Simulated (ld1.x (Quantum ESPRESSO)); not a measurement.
# An ultrasoft potential for Zn, from input to tests

Do these settings give a usable potential? It is generated, then checked for transferability, scattering, ghosts and hardness.

Program: ld1.x (Quantum ESPRESSO) 7.5. Reference atom: PBE, scalar-relativistic, spherical and spin-unpolarised. All values are calculated.

## Step 1: The design

The settings as typed:

```json
{"element": "zinc (Zn, Z = 30)", "type": "ultrasoft", "frozen core": "[Ne]", "valence charge": "20", "reference configuration": "3s2 3p6 3d10 4s2 4p0", "partial waves": "3s (bound): rcut 1.00, rcutus 1.15 bohr; 4s (bound): rcut 1.00, rcutus 1.15 bohr; 3p (bound): rcut 1.10, rcutus 1.55 bohr; 4p (bound, empty): rcut 1.10, rcutus 1.55 bohr; 3d (bound): rcut 1.00, rcutus 1.20 bohr; 3d channel at 2.8 Ry: rcut 1.00, rcutus 1.20 bohr", "local potential": "all-electron potential smoothed inside 1.10 bohr (lloc = -1)", "core correction": "not asked for", "augmentation charge": "PSQ, inside the norm-conserving radii"}
```

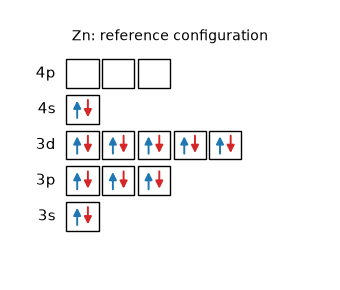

The outer shells as boxes. The arrows follow Hund's rule for the drawing; the calculation itself is spin-unpolarised.

The nodes and maxima of the atom's own shells, from an earlier all-electron run, set the scale for the radii.

All-electron outer shells of the reference configuration (PBE, scalar-relativistic, ld1.x):

```tsv
shell	level (eV)	outermost node (bohr)	outermost maximum (bohr)
2s	-1158.33	0.07	0.19
2p	-1004.03	–	0.15
3s	-129.23	0.28	0.59
3p	-83.40	0.25	0.59
3d	-10.14	–	0.57
4s	-5.98	0.85	2.09
4p	-1.12	0.92	3.08
```

## Step 2: Generating the potential

Contents of Zn.in:

```
 &input
   title='Zn', zed=30., rel=1, dft='PBE', iswitch=3,
   config='[Ar] 3d10 4s2 4p0',
   nld=3, rlderiv=1.70, eminld=-11.0, emaxld=5.0, deld=0.04
 /
 &inputp
   pseudotype=3, tm=.true., lloc=-1, rcloc=1.10,
   nlcc=.false.,
   which_augfun='PSQ', rmatch_augfun_nc=.true.,
   file_pseudopw='Zn.UPF', file_wfcaegen='ae.wfc', file_wfcncgen='nc.wfc', file_beta='beta', file_chi='chi', file_wfcusgen='us.wfc'
 /
6
3S  1  0   2.00   0.00  1.00  1.15  0.0
4S  2  0   2.00   0.00  1.00  1.15  0.0
3P  2  1   6.00   0.00  1.10  1.55  0.0
4P  3  1   0.00   0.00  1.10  1.55  0.0
3D  3  2  10.00   0.00  1.00  1.20  0.0
3D  3  2   0.00   2.80  1.00  1.20  0.0
 &test
   configts(1)='3s2 3p6 3d10 4s2 4p0'
 /
```

Run with:

```console
$ ld1.x < Zn.in > Zn.out
```

Output in Zn.out (without the banner and most projector matrices):

```text
     Program LD1 v.7.5
     --------------------------- All-electron run ----------------------------

     Zn
     scalar relativistic calculation

     atomic number is 30.00
     dft =PBE   lsd =0 sic =0 latt =0  beta=0.20 tr2=1.0E-14
     Exchange-correlation= PBE
                           (   1   4   3   4   0   0   0)
     mesh =1201 r(mesh) =  99.36527 a.u. xmin = -7.00 dx = 0.01250
     1 Ry =  13.60569312 eV, c = 137.03599908

     n l     nl                  e(Ry)          e(Ha)          e(eV)
     1 0     1S 1( 2.00)      -700.1289      -350.0645     -9525.7391
     2 0     2S 1( 2.00)       -85.1358       -42.5679     -1158.3320
     2 1     2P 1( 6.00)       -73.7947       -36.8974     -1004.0284
     3 0     3S 1( 2.00)        -9.4984        -4.7492      -129.2320
     3 1     3P 1( 6.00)        -6.1299        -3.0650       -83.4022
     3 2     3D 1(10.00)        -0.7453        -0.3726       -10.1401
     4 0     4S 1( 2.00)        -0.4394        -0.2197        -5.9784
     4 1     4P 1( 0.00)        -0.0820        -0.0410        -1.1157

     final scf error:  2.0E-15 reached in  27 iterations

     Etot =   -3592.040867 Ry,   -1796.020433 Ha,  -48872.205716 eV

     Ekin =    3649.231452 Ry,    1824.615726 Ha,   49650.323265 eV
     Encl =   -8655.752198 Ry,   -4327.876099 Ha, -117767.508157 eV
     Eh   =    1557.506062 Ry,     778.753031 Ha,   21190.949512 eV
     Exc  =    -143.026182 Ry,     -71.513091 Ha,   -1945.970336 eV

     normalization and overlap integrals

     s(1S/1S) =  1.000000  <r> =   0.0503  <r2> =    0.0034  r(max) =   0.0329
     s(2S/2S) =  1.000000  <r> =   0.2262  <r2> =    0.0604  r(max) =   0.1894
     s(2P/2P) =  1.000000  <r> =   0.1983  <r2> =    0.0482  r(max) =   0.1513
     s(3S/3S) =  1.000000  <r> =   0.6810  <r2> =    0.5360  r(max) =   0.5908
     s(3P/3P) =  1.000000  <r> =   0.7133  <r2> =    0.6015  r(max) =   0.5908
     s(3D/3D) =  1.000000  <r> =   0.9115  <r2> =    1.1324  r(max) =   0.5691
     s(4S/4S) =  1.000000  <r> =   2.6547  <r2> =    8.2934  r(max) =   2.0882
     s(4P/4P) =  1.000000  <r> =   4.3426  <r2> =   23.2889  r(max) =   3.0765

     ------------------------ End of All-electron run ------------------------

     --------------------- Generating US pseudopotential ---------------------

      Generating local potential from pseudized AE potential:
      Matching radius rcloc =   1.1000

      Local pseudo, rcloc= 1.104 Estimated cut-off energy=    20.49 Ry
      Wfc-us  3S rcutus= 1.160  Estimated cut-off energy=    40.43 Ry
      Wfc-us  4S rcutus= 1.160  Estimated cut-off energy=    82.77 Ry
      Wfc-us  3P rcutus= 1.566  Estimated cut-off energy=    35.83 Ry
      Wfc-us  4P rcutus= 1.566  Estimated cut-off energy=    27.46 Ry
      Wfc-us  3D rcutus= 1.190  Estimated cut-off energy=    81.84 Ry
      Wfc-us  3D rcutus= 1.190  Estimated cut-off energy=   142.47 Ry

     Q pseudized with Bessel functions
     Expected ecutrho=     428.9576 due to l1=  2   l2=  2

     ------------------- End of pseudopotential generation -------------------

     [... the all-electron block is printed once more ...]


     Computing logarithmic derivative in   1.69905
     Computing logarithmic derivative in   1.69905
     Computing the partial wave expansion
     R is outside the sphere for l=    0 j= 0.00
     R is outside the sphere for l=    0 j= 0.00
     R is outside the sphere for l=    1 j= 0.00
     R is outside the sphere for l=    1 j= 0.00
     R is outside the sphere for l=    2 j= 0.00
     R is outside the sphere for l=    2 j= 0.00

     ---------------------- Testing the pseudopotential ----------------------

     Zn
     scalar relativistic calculation

     atomic number is 30.00   valence charge is 20.00
     dft =PBE   lsd =0 sic =0 latt =0  beta=0.20 tr2=1.0E-14
     mesh =1201 r(mesh) =  99.36527 xmin = -7.00 dx = 0.01250

     n l     nl             e AE (Ry)        e PS (Ry)    De AE-PS (Ry)
     1 0     3S   1( 2.00)       -9.49837       -9.49831       -0.00006
     2 1     3P   1( 6.00)       -6.12995       -6.12989       -0.00005
     3 2     3D   1(10.00)       -0.74529       -0.74525       -0.00004
     2 0     4S   1( 2.00)       -0.43941       -0.43939       -0.00001
     3 1     4P   1( 0.00)       -0.08200       -0.08200       -0.00001

     eps = 1.4E-15  iter =  6

     Etot =   -3592.040867 Ry,   -1796.020433 Ha,  -48872.205716 eV
     Etotps =  -457.441067 Ry,    -228.720534 Ha,   -6223.802783 eV

     Ekin =      94.349746 Ry,      47.174873 Ha,    1283.693696 eV
     Encl =    -997.944700 Ry,    -498.972350 Ha,  -13577.729340 eV
     Ehrt =     406.075750 Ry,     203.037875 Ha,    5524.942045 eV
     Ecxc =     -41.596043 Ry,     -20.798022 Ha,    -565.942999 eV
     Epseu=      81.674179 Ry,      40.837090 Ha,    1111.233816 eV

     ---------------------- End of pseudopotential test ----------------------
```

Run time: 1.4 s. Hardware: 1 thread of Neoverse-V2, shared host. This counts the later configuration tests of the new file too.

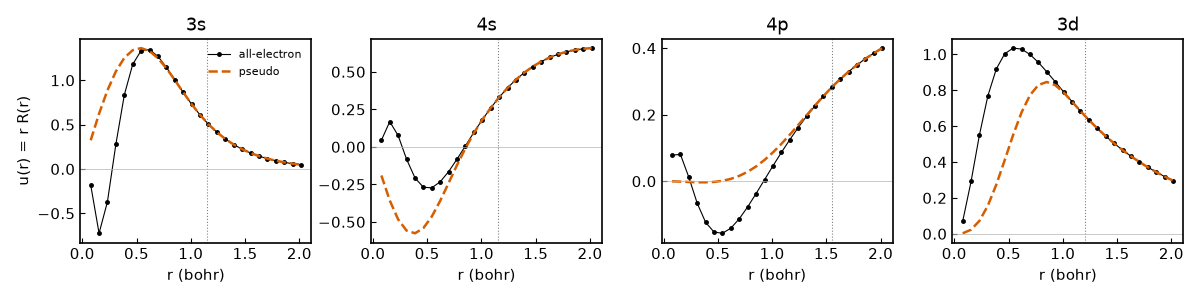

All-electron and pseudo partial waves (3s, 4s, 4p, 3d), with the matching radii dotted. The curves join 26 sampled radii, too few to resolve the innermost nodes.

## Step 3: Transferability test

Contents of Zn.test.in:

```
 &input
   title='Zn', zed=30., rel=1, dft='PBE', iswitch=2,
   config='[Ar] 3d10 4s2 4p0'
 /
 &test
   file_pseudo='Zn.UPF', nconf=8,
   configts(1)='3s2 3p6 3d10 4s2 4p0',
   configts(2)='3s2 3p6 3d10 4s1 4p0',
   configts(3)='3s2 3p6 3d10 4s0 4p0',
   configts(4)='3s2 3p6 3d9 4s0 4p0',
   configts(5)='3s2 3p5 3d10 4s2 4p0',
   configts(6)='3s2 3p6 3d9 4s2 4p1',
   configts(7)='3s2 3p6 3d10 4s0 4p2',
   configts(8)='3s2 3p6 3d10 4s0 4p1'
 /
```

Run with:

```console
$ ld1.x < Zn.test.in > Zn.test.out
```

Zn.test.out, the pseudopotential blocks, each with the warnings that came before it:

```text
     ---------------------- Testing the pseudopotential ----------------------

     Zn
     scalar relativistic calculation

     atomic number is 30.00   valence charge is 20.00
     dft =PBE   lsd =0 sic =0 latt =0  beta=0.20 tr2=1.0E-14
     mesh =1201 r(mesh) =  99.36527 xmin = -7.00 dx = 0.01250

     n l     nl             e AE (Ry)        e PS (Ry)    De AE-PS (Ry)
     1 0     3S   1( 2.00)       -9.49837       -9.49831       -0.00006
     2 1     3P   1( 6.00)       -6.12995       -6.12989       -0.00005
     3 2     3D   1(10.00)       -0.74529       -0.74525       -0.00004
     2 0     4S   1( 2.00)       -0.43941       -0.43939       -0.00001
     3 1     4P   1( 0.00)       -0.08200       -0.08200       -0.00001

     eps = 1.4E-15  iter =  6

     Etot =   -3592.040867 Ry,   -1796.020433 Ha,  -48872.205716 eV
     Etotps =  -457.441067 Ry,    -228.720534 Ha,   -6223.802783 eV

     Ekin =      94.349746 Ry,      47.174873 Ha,    1283.693696 eV
     Encl =    -997.944700 Ry,    -498.972350 Ha,  -13577.729340 eV
     Ehrt =     406.075750 Ry,     203.037875 Ha,    5524.942045 eV
     Ecxc =     -41.596043 Ry,     -20.798022 Ha,    -565.942999 eV
     Epseu=      81.674179 Ry,      40.837090 Ha,    1111.233816 eV

     ---------------------- End of pseudopotential test ----------------------

     ---------------------- Testing the pseudopotential ----------------------

     Zn
     [...]
     n l     nl             e AE (Ry)        e PS (Ry)    De AE-PS (Ry)
     1 0     3S   1( 2.00)      -10.20896      -10.20850       -0.00046
     2 1     3P   1( 6.00)       -6.84159       -6.84114       -0.00044
     3 2     3D   1(10.00)       -1.45234       -1.45259        0.00025
     2 0     4S   1( 1.00)       -1.02881       -1.02869       -0.00012
     3 1     4P   1( 0.00)       -0.57164       -0.57158       -0.00006

     eps = 4.8E-16  iter =  9

     Etot =   -3591.314101 Ry,   -1795.657050 Ha,  -48862.317563 eV
     Etotps =  -456.714289 Ry,    -228.357144 Ha,   -6213.914460 eV
     dEtot_ae =       0.726766 Ry
     dEtot_ps =       0.726778 Ry,   Delta E=      -0.000012 Ry

     [...]
     ---------------------- End of pseudopotential test ----------------------

     ---------------------- Testing the pseudopotential ----------------------

     Zn
     [...]
     n l     nl             e AE (Ry)        e PS (Ry)    De AE-PS (Ry)
     1 0     3S   1( 2.00)      -11.03312      -11.03220       -0.00092
     2 1     3P   1( 6.00)       -7.66650       -7.66558       -0.00091
     3 2     3D   1(10.00)       -2.26787       -2.26864        0.00077
     2 0     4S   1( 0.00)       -1.69262       -1.69234       -0.00028
     3 1     4P   1( 0.00)       -1.15083       -1.15069       -0.00014

     eps = 9.0E-15  iter = 11

     Etot =   -3589.958585 Ry,   -1794.979293 Ha,  -48843.874834 eV
     Etotps =  -455.358832 Ry,    -227.679416 Ha,   -6195.472523 eV
     dEtot_ae =       2.082281 Ry
     dEtot_ps =       2.082236 Ry,   Delta E=       0.000046 Ry

     [...]
     ---------------------- End of pseudopotential test ----------------------

     ---------------------- Testing the pseudopotential ----------------------

     Zn
     [...]
     n l     nl             e AE (Ry)        e PS (Ry)    De AE-PS (Ry)
     1 0     3S   1( 2.00)      -12.57409      -12.57336       -0.00073
     2 1     3P   1( 6.00)       -9.19206       -9.19127       -0.00079
     3 2     3D   1( 9.00)       -3.72772       -3.72579       -0.00192
     2 0     4S   1( 0.00)       -2.61361       -2.61395        0.00034
     3 1     4P   1( 0.00)       -1.95828       -1.96034        0.00206

     eps = 9.1E-16  iter = 11

     Etot =   -3586.979404 Ry,   -1793.489702 Ha,  -48803.341013 eV
     Etotps =  -452.379370 Ry,    -226.189685 Ha,   -6154.934881 eV
     dEtot_ae =       5.061462 Ry
     dEtot_ps =       5.061697 Ry,   Delta E=      -0.000235 Ry

     [...]
     ---------------------- End of pseudopotential test ----------------------

     Warning: n=2, l=1 expected 0 nodes, found 1
     ---------------------- Testing the pseudopotential ----------------------

     Zn
     [...]
     n l     nl             e AE (Ry)        e PS (Ry)    De AE-PS (Ry)
     1 0     3S   1( 2.00)      -10.83255      -10.83152       -0.00103
     2 1     3P   1( 5.00)       -7.45107       -7.44740       -0.00367
     3 2     3D   1(10.00)       -1.99155       -1.99270        0.00115
     2 0     4S   1( 2.00)       -1.17481       -1.17444       -0.00037
     3 1     4P   1( 0.00)       -0.66241       -0.66270        0.00028

     eps = 1.6E-15  iter = 13

     Etot =   -3585.276624 Ry,   -1792.638312 Ha,  -48780.173503 eV
     Etotps =  -450.675980 Ry,    -225.337990 Ha,   -6131.759077 eV
     dEtot_ae =       6.764243 Ry
     dEtot_ps =       6.765088 Ry,   Delta E=      -0.000845 Ry

     [...]
     ---------------------- End of pseudopotential test ----------------------

     ---------------------- Testing the pseudopotential ----------------------

     Zn
     [...]
     n l     nl             e AE (Ry)        e PS (Ry)    De AE-PS (Ry)
     1 0     3S   1( 2.00)      -10.15994      -10.15968       -0.00025
     2 1     3P   1( 6.00)       -6.77861       -6.77835       -0.00026
     3 2     3D   1( 9.00)       -1.33743       -1.33426       -0.00316
     2 0     4S   1( 2.00)       -0.63629       -0.63629       -0.00000
     3 1     4P   1( 1.00)       -0.19071       -0.19080        0.00009

     eps = 3.4E-15  iter = 14

     Etot =   -3591.140966 Ry,   -1795.570483 Ha,  -48859.961944 eV
     Etotps =  -456.542156 Ry,    -228.271078 Ha,   -6211.572474 eV
     dEtot_ae =       0.899901 Ry
     dEtot_ps =       0.898911 Ry,   Delta E=       0.000990 Ry

     [...]
     ---------------------- End of pseudopotential test ----------------------

     ---------------------- Testing the pseudopotential ----------------------

     Zn
     [...]
     n l     nl             e AE (Ry)        e PS (Ry)    De AE-PS (Ry)
     1 0     3S   1( 2.00)       -9.80112       -9.80037       -0.00075
     2 1     3P   1( 6.00)       -6.43349       -6.43284       -0.00065
     3 2     3D   1(10.00)       -1.04121       -1.04146        0.00026
     2 0     4S   1( 0.00)       -0.62419       -0.62412       -0.00008
     3 1     4P   1( 2.00)       -0.21038       -0.21034       -0.00004

     eps = 8.5E-15  iter = 13

     Etot =   -3591.264871 Ry,   -1795.632436 Ha,  -48861.647761 eV
     Etotps =  -456.665049 Ry,    -228.332524 Ha,   -6213.244513 eV
     dEtot_ae =       0.775995 Ry
     dEtot_ps =       0.776019 Ry,   Delta E=      -0.000023 Ry

     [...]
     ---------------------- End of pseudopotential test ----------------------

     ---------------------- Testing the pseudopotential ----------------------

     Zn
     [...]
     n l     nl             e AE (Ry)        e PS (Ry)    De AE-PS (Ry)
     1 0     3S   1( 2.00)      -10.34465      -10.34371       -0.00093
     2 1     3P   1( 6.00)       -6.97744       -6.97657       -0.00086
     3 2     3D   1(10.00)       -1.58374       -1.58402        0.00028
     2 0     4S   1( 0.00)       -1.11084       -1.11066       -0.00018
     3 1     4P   1( 1.00)       -0.63824       -0.63812       -0.00011

     eps = 4.7E-15  iter = 10

     Etot =   -3590.849298 Ry,   -1795.424649 Ha,  -48855.993599 eV
     Etotps =  -456.249510 Ry,    -228.124755 Ha,   -6207.590825 eV
     dEtot_ae =       1.191569 Ry
     dEtot_ps =       1.191557 Ry,   Delta E=       0.000012 Ry

     [...]
     ---------------------- End of pseudopotential test ----------------------
```

Excitation and ionisation energies from 3s2 3p6 3d10 4s2 4p0, with the error of the potential. A star marks tests that logged a warning.

```csv
valence configuration,charge,ΔE all-electron (eV),error AE − PS (meV)
3s2 3p6 3d10 4s1 4p0,+1,9.888,-0.2
3s2 3p6 3d10 4s0 4p0,+2,28.331,+0.6
3s2 3p6 3d9 4s0 4p0,+3,68.865,-3.2
3s2 3p5 3d10 4s2 4p0 *,+1,92.032,-11
3s2 3p6 3d9 4s2 4p1,0,12.244,+13
3s2 3p6 3d10 4s0 4p2,0,10.558,-0.3
3s2 3p6 3d10 4s0 4p1,+1,16.212,+0.2
```

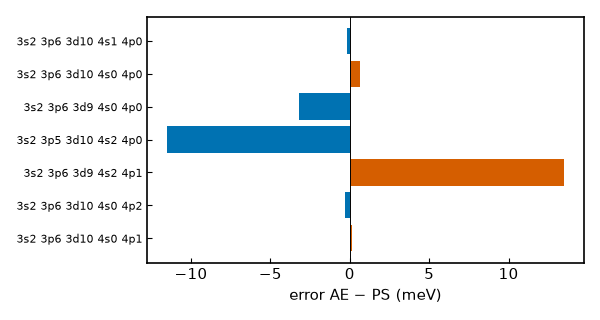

Error of the potential in each test configuration.

## Step 4: Does it scatter like the atom?

Taken from the files of the generation run. The phase is arctan(r·u′/u) with u = r·R, unwrapped, with energies in Ry. A pole is an energy at which the radial function vanishes at the test radius. The pseudo phase is shifted by a multiple of π to meet the all-electron one at the reference energy. Levels narrower than the energy grid can be missing from the poles. The last column is the largest difference on the grid between −1 and +1 Ry.

```tsv
channel	radius (bohr)	reference (Ry)	poles AE	poles PS	window around the reference with phases within 0.05 rad (Ry)	largest difference near zero (rad)
s	1.70	-0.44	-9.41	-9.41	the whole range	0.001
p	1.70	-0.08	-5.97	-5.97	the whole range	0.004
d	1.70	-0.75	-0.25	-0.25	the whole range	0.000
```

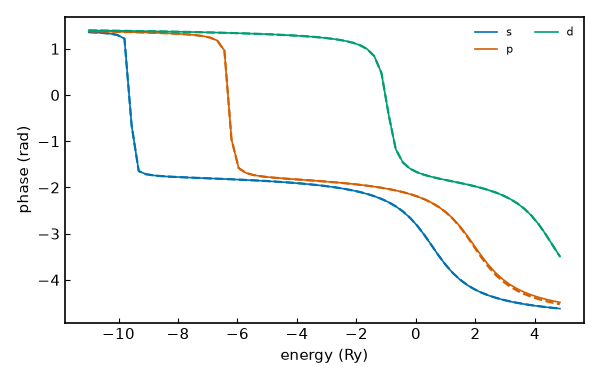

Phases by channel: all-electron solid, pseudo dashed.

## Step 5: Cutoff and ghost test in a Bessel basis

This step uses the generator's waves and projectors in a separate script. Basis: spherical Bessel functions vanishing at 20 bohr, q² up to the cutoff; potential fixed at the reference.

All-electron valence levels (Ry): 3s -9.4984, 4s -0.4394, 3p -6.1300, 4p -0.0820, 3d -0.7453. The lowest levels of each channel (Ry) by cutoff; the last column sums, over occupied levels, occupation times the distance from the level at 400 Ry. A positive value at high cutoff is not a bound level.

| cutoff (Ry) | s #1 | s #2 | p #1 | p #2 | d #1 | f #1 | Σ f·Δε (mRy) |
| --- | --- | --- | --- | --- | --- | --- | --- |
| 8 | -7.7895 | -0.2613 | -0.3869 | 0.0233 | 0.0653 | 0.1145 | 46338.8 |
| 15 | -9.0011 | -0.3419 | -4.9160 | -0.0752 | 0.0644 | 0.1145 | 16570.5 |
| 21 | -9.3557 | -0.3791 | -5.9520 | -0.0814 | 0.0037 | 0.1145 | 8963.6 |
| 35 | -9.4876 | -0.4102 | -6.1290 | -0.0819 | -0.5209 | 0.1145 | 2329.5 |
| 50 | -9.4977 | -0.4304 | -6.1296 | -0.0820 | -0.7088 | 0.1145 | 387.1 |
| 60 | -9.4977 | -0.4363 | -6.1299 | -0.0820 | -0.7342 | 0.1145 | 119.2 |
| 90 | -9.4984 | -0.4392 | -6.1299 | -0.0820 | -0.7443 | 0.1145 | 10.9 |
| 100 | -9.4984 | -0.4392 | -6.1299 | -0.0820 | -0.7445 | 0.1145 | 9.1 |
| 120 | -9.4984 | -0.4394 | -6.1300 | -0.0820 | -0.7451 | 0.1145 | 2.8 |
| 160 | -9.4984 | -0.4394 | -6.1300 | -0.0820 | -0.7452 | 0.1145 | 1.1 |
| 180 | -9.4984 | -0.4394 | -6.1300 | -0.0820 | -0.7453 | 0.1145 | 0.6 |
| 230 | -9.4984 | -0.4394 | -6.1300 | -0.0820 | -0.7453 | 0.1145 | 0.2 |
| 400 | -9.4984 | -0.4394 | -6.1300 | -0.0820 | -0.7453 | 0.1145 | 0.0 |

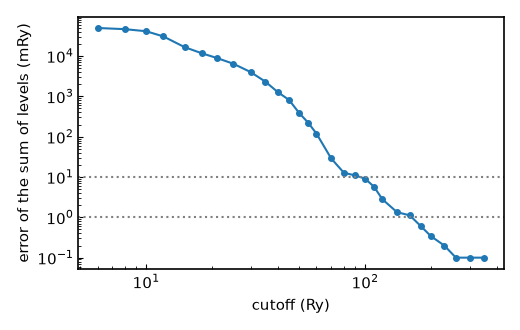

Occupation-weighted error of the valence levels against the cutoff; the dotted lines mark 10 and 1 mRy.

The sum stays within 10 mRy from 100 Ry and within 1 mRy from 180 Ry. The sum leaves out empty levels, which can need more. Ghost test: no level below the all-electron spectrum of its channel (s, p, d, f tested).

## Step 6: Summary of results

| quantity | value |
| --- | --- |
| cutoffs for 10 and 1 mRy, occupied levels | 100 Ry and 180 Ry |
| bound ghosts | none found |
| largest test error (AE − PS) | +13 meV, for 3s2 3p6 3d9 4s2 4p1 |
| largest phase difference near zero energy, channels read | 0.004 rad |
| lowest eigenvalue of the overlap (Bessel basis) | 0.021 (s) |
| density cutoff estimated by the generator | 429 Ry |

In words: By total energies transferability is good: the largest error is 13 meV on 12.2 eV, for 3s2 3p6 3d9 4s2 4p1. It counts as hard, with 100 Ry needed at the looser tolerance. The slowest occupied level is 3d: taken alone it needs 100 Ry to come within 1 mRy, against 70 Ry for 4s. The Bessel-basis test finds no level below the valence levels. Near zero energy the phases of the channels with partial waves agree within 0.004 rad.
